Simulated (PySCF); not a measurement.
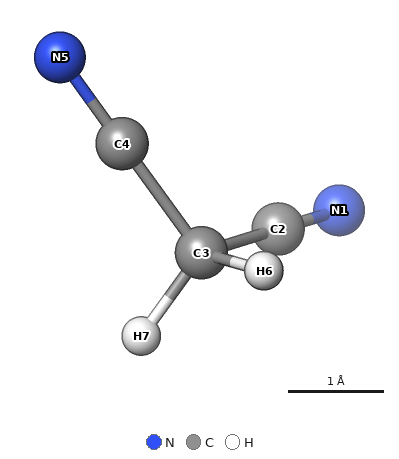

*The structure (ball-and-stick view, seen at a tilt; atoms are numbered from 1 in the order of the input).*

# Single-point calculation of C₃H₂N₂ (charge +1)

The run: single-point calculation of C₃H₂N₂ (malononitrile), charge +1, multiplicity 2. Method and program: CAM-B3LYP/cc-pVDZ, UKS (PySCF 2.14.0).

The geometry is that of the parent species in another charge or spin state. The geometry comes from this level: GFN2-xTB.

Input file (calc.py)
```python
from pyscf import gto, dft

mol = gto.M(
    atom='''
N     -1.026310    -4.160175     1.137199
C     -0.722556    -2.042510     0.870294
C     -0.329455     0.644680     0.547643
C      1.194987     1.106718    -1.675847
N      2.402220     1.465502    -3.425809
H      0.641468     1.399021     2.213682
H     -2.160354     1.586746     0.332819
''',
    spin=1,
    max_memory=1860,
    basis='cc-pvdz',
    unit='bohr',
    verbose=3,
    charge=1,
)

mf = dft.UKS(mol, xc='cam-b3lyp')
mf.conv_tol = 1e-10
mf.grids.level = 5
mf.kernel()
if not mf.converged:
    mf = mf.newton().run(mf.mo_coeff, mf.mo_occ)

e_final = mf.e_tot
print('E(%s) = %.9f' % ('CAM-B3LYP', e_final))
```

Launch command:
```bash
OMP_NUM_THREADS=1 python calc.py
```

What the program printed
```
WARN: HOMO -0.369685146422484 >= LUMO -0.369685146422484

converged SCF energy = -224.414177011831  <S^2> = 0.76308989  2S+1 = 2.0130473
E(CAM-B3LYP) = -224.414177012
```

Results in brief

- outcome: converged
- total energy: −224.414177 hartree
- basis functions: 80
- ⟨S²⟩: 0.763
- hardware: 1 thread of Arm Neoverse V2, 24 GiB of memory available, shared host
- wall time: 54 s
- peak memory: 0.42 GiB

Notes

Further notes kept with the run: dipole of an ion depends on the origin.
